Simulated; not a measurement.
# Is the response still linear at 0.5 V/Å? alpha-Al2Se3 ferroelectric layer monolayer

The dipole of a slab grows in proportion to a weak field along its normal. Does the weak-field slope carry to a strong field?

How it was computed: unnamed code, plane waves with PAW datasets (the program's set soft_2), PBE-D3(BJ); atoms held at their relaxed places, 18 Å of vacuum, dipole correction, cell area 12.13 Å², 12×12 k-points, smearing 0.02585 eV. Without field the slab has a gap of 1.63 eV.

```tsv
run	field (V/Å)	dipole (e·Å)
run 1	−0.10	−0.17375
run 2	0.00	−0.12017
run 3	0.10	−0.06654
run 4	0.50	?
```

**Question.** What value belongs in the row marked “?”, and how far can the other rows tell?

A least-squares line through the 3 rows shown has slope 0.536050 and intercept −0.120153; no row lies more than 0.00002 e·Å off it. A perfect conductor with that slope would be 180.95 × 0.53605 / 12.13 = 8.00 Å thick. At 0.50 it gives 0.536050 × 0.50 + (−0.120153) = 0.14787 e·Å, beyond the rows fitted. Rounding and scatter of the rows alone allow about ±0.00009 e·Å there.

The run itself gives 0.14879 e·Å: a miss of +0.00092 e·Å. That is under 1 % of the induced dipole, so the response is still linear.

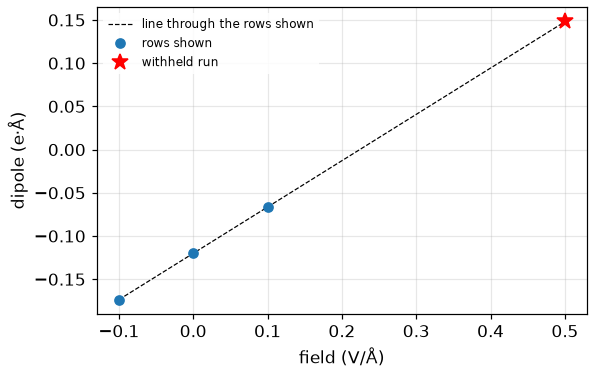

The fit and the withheld run.

Caveats: Ions are held, so this is the electronic response. Of the series that stay linear within 1 %, this collection keeps about one in seven, and it keeps all that bend.

Wall times in the study that this comes from, which may hold more runs than are used here (Al2Se3, 5 atoms, k-mesh 12×12×1, cutoff 420 eV), all on 4 threads of Intel Xeon Platinum 8488C (Sapphire Rapids), shared host:

| run | level | runs | wall time |
| --- | --- | --- | --- |
| cell relaxation | PBE-D3(BJ) | 1 | 33 s |
| SCF, bands and DOS | PBE-D3(BJ) | 2 | 16 to 17 s each |
| SCF and bands | PBE-D3(BJ) | 3 | 7.1 to 8 s each |
| relaxation of atoms | PBE-D3(BJ) | 2 | 10 to 11 s each |
| SCF and bands | PBE, spin-orbit | 2 | 40 to 41 s each |

[Logs are printed without paths, hosts, clocks, repeated set-up lines and the standing remarks that a program may print on its own settings, such as how far it seeks lower states.]
